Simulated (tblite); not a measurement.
# C2H10Ge2 (SMILES C[CH2][GeH2][GeH3]): GFN2-xTB (electronic temperature 100 K)

Aim: the vertical electron affinity of C2H10Ge2 at GFN2-xTB (electronic temperature 100 K), from 2 runs. The job is set up through an ASE script.

The results are computed with tblite 0.8.0.

5 further runs of the same task are left out: 1 that didn't finish, 4 set aside as unsound or not needed.

### Step 1. The structure to begin with

C2H10Ge2 has 14 atoms, charge 0, and is taken as a singlet. SMILES: `C[CH2][GeH2][GeH3]`. The shape comes from a force field and isn't a relaxed structure. This is one conformer, not always the lowest.

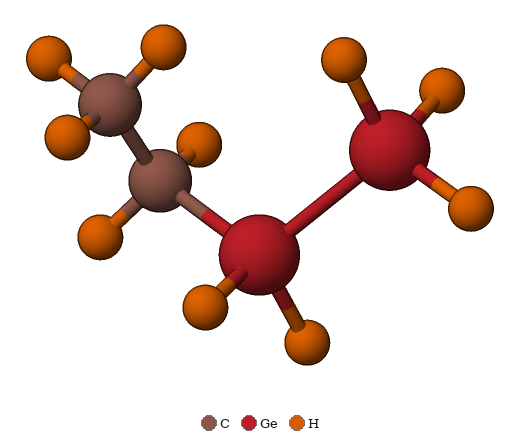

Viewed from a chosen angle; carbon brown, germanium red, hydrogen orange.

### Step 2. A single-point energy at GFN2-xTB (electronic temperature 100 K)

Input file script.py:

```python
"""GFN2-xTB single point with ASE"""
import json
import numpy as np
from ase import Atoms
from ase.units import Bohr
from tblite.ase import TBLite
from ase.units import Debye

molecule = Atoms(["C", "C", "Ge", "Ge", "H", "H", "H", "H", "H", "H", "H", "H", "H", "H"], positions=Bohr * np.array([
    [-0.930312, 3.132599, -0.973776],
    [-0.064629, 2.169973, 1.502899],
    [1.921474, -0.838094, 0.923131],
    [-0.442763, -4.083698, -0.853589],
    [0.594319, 3.693092, -2.280710],
    [-2.154099, 4.978861, -0.648176],
    [-2.188681, 1.804877, -1.944906],
    [1.190338, 3.656431, 2.452109],
    [-1.672975, 1.717194, 2.820227],
    [4.191035, -0.206547, -0.829401],
    [3.045294, -1.760658, 3.550606],
    [1.068262, -6.502926, -1.193929],
    [-2.907344, -4.634175, 0.928800],
    [-1.674675, -3.182299, -3.398861],
]))
start = molecule.get_positions()

molecule.calc = TBLite(
    method="GFN2-xTB",
    multiplicity=1,
    electronic_temperature=100,
    spin_polarization=0.5,
    verbosity=0,
)
print(f"Energy: {molecule.get_potential_energy():.6f} eV")
print(f"Dipole: {np.linalg.norm(molecule.get_dipole_moment()) / Debye:.4f} D")
print("Charges:", np.round(molecule.get_charges(), 4))
json.dump(dict(energy=molecule.get_potential_energy(), forces=molecule.get_forces().tolist(), dipole=molecule.get_dipole_moment().tolist(), charges=molecule.get_charges().tolist(),
               symbols=molecule.get_chemical_symbols(), start=start.tolist(), final=molecule.positions.tolist()), open("results.json", "w"))
```

Launch:

```console
$ python script.py
```

Log:

```text
Energy: -359.251483 eV
Dipole: 0.9307 D
Charges: [-0.0807 -0.083   0.1204  0.1075  0.0374  0.0116  0.0381  0.0287  0.035
 -0.043  -0.0582 -0.0141 -0.0593 -0.0405]
```

It took 0.41 s on 1 thread of AMD EPYC (Zen 3), shared host.

### Step 3. The doublet anion at the same level

Input file job.py:

```python
import json
import numpy as np
from ase import Atoms
from ase.units import Bohr
from tblite.ase import TBLite
from ase.units import Hartree
from ase.units import Debye

atoms = Atoms(["C", "C", "Ge", "Ge", "H", "H", "H", "H", "H", "H", "H", "H", "H", "H"], positions=Bohr * np.array([
    [-0.930312, 3.132599, -0.973776],
    [-0.064629, 2.169973, 1.502899],
    [1.921474, -0.838094, 0.923131],
    [-0.442763, -4.083698, -0.853589],
    [0.594319, 3.693092, -2.280710],
    [-2.154099, 4.978861, -0.648176],
    [-2.188681, 1.804877, -1.944906],
    [1.190338, 3.656431, 2.452109],
    [-1.672975, 1.717194, 2.820227],
    [4.191035, -0.206547, -0.829401],
    [3.045294, -1.760658, 3.550606],
    [1.068262, -6.502926, -1.193929],
    [-2.907344, -4.634175, 0.928800],
    [-1.674675, -3.182299, -3.398861],
]))
start = atoms.get_positions()

atoms.calc = TBLite(
    method="GFN2-xTB",
    charge=-1,
    multiplicity=2,
    electronic_temperature=100,
    spin_polarization=0.5,
    verbosity=0,
)
print(f"E: {atoms.get_potential_energy() / Hartree:.6f} Eh")
print(f"Dipole: {np.linalg.norm(atoms.get_dipole_moment()) / Debye:.4f} D")
print("Charges:", np.round(atoms.get_charges(), 4))
json.dump(dict(energy=atoms.get_potential_energy(), forces=atoms.get_forces().tolist(), dipole=atoms.get_dipole_moment().tolist(), charges=atoms.get_charges().tolist(),
               symbols=atoms.get_chemical_symbols(), start=start.tolist(), final=atoms.positions.tolist()), open("results.json", "w"))
```

Launch:

```console
$ python job.py
```

Log:

```text
E: -13.271498 Eh
Dipole: 7.3404 D
Charges: [-0.0501 -0.0832  0.0665  0.0141  0.0015 -0.0529  0.014  -0.0461 -0.0239
 -0.1513 -0.1831 -0.1308 -0.2023 -0.1725]
```

It took 0.34 s on 1 thread of AMD EPYC (Zen 3), shared host.

### Step 4. Outcome

Level: GFN2-xTB (electronic temperature 100 K).

| quantity | value |
| --- | --- |
| singlet C2H10Ge2: total energy | -13.20225 Eh |
| singlet C2H10Ge2: dipole moment | 0.93 D |
| singlet C2H10Ge2: largest force on an atom | 3.293 eV/Å |
| doublet anion: total energy | -13.27150 Eh |
| doublet anion: largest force on an atom | 3.524 eV/Å |
| vertical electron affinity (to the doublet anion) | 1.884 eV |

In words: At fixed nuclei the extra electron is bound by 1.88 eV (43 kcal/mol). The largest force (singlet C2H10Ge2) is 3.29 eV/Å: the shape isn't a stationary point for this species at this level. A minimal valence basis can't be trusted even for the sign of an electron affinity. No empirical shift is applied, and without it xTB methods put this difference several eV too high.
